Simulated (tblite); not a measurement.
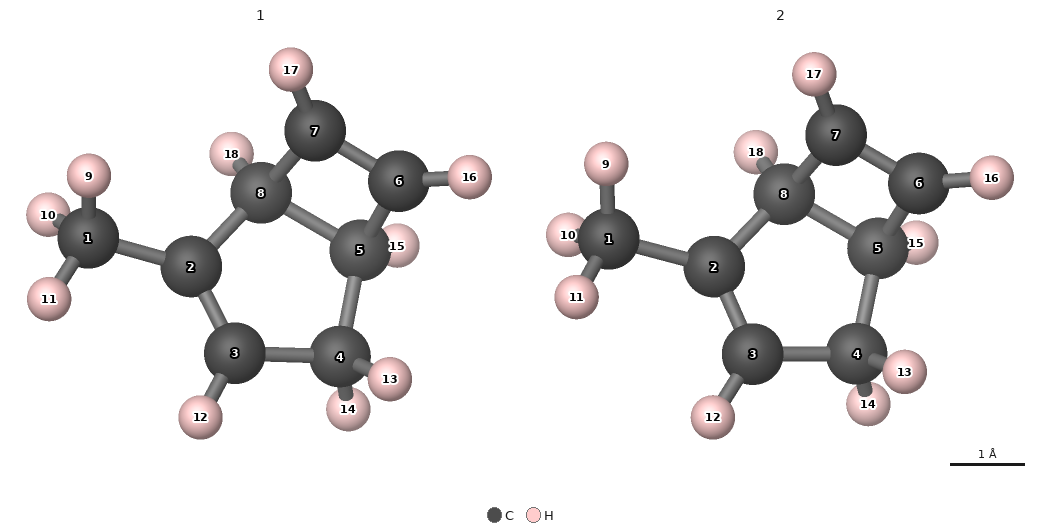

Two geometries of C₈H₁₀, drawn at one scale. One is the start of a relaxation, the other its converged end. Style: ball-and-stick. Shown face on.

Theory: tblite, GFN2-xTB geometry optimisation, gas phase. 

Q: Which geometry has the lower energy?

A: Structure 1 is the relaxed one. H9 moves most after the best rigid fit: 0.28 Å. By element the largest moves are H 0.28 Å, C 0.06 Å. Among the contacts that change: C5–C8 1.477 → 1.559 Å, C5–C6 1.452 → 1.508 Å, C7–C8 1.462 → 1.512 Å, C4–H13 1.130 → 1.093 Å. Bond angles that change, for instance: H9–C1–H11 115.8° → 108.9°, H13–C4–H14 113.2° → 107.6°, C4–C3–H12 126.2° → 120.9°. The energy falls by 46.5 kJ/mol in 74 geometry steps.

The GFN2-xTB geometry optimisation behind this (18 atoms in its input) needed 0.64 s on one thread of Arm Neoverse N1, with a peak memory of 0.18 GiB. The host was shared with other jobs.
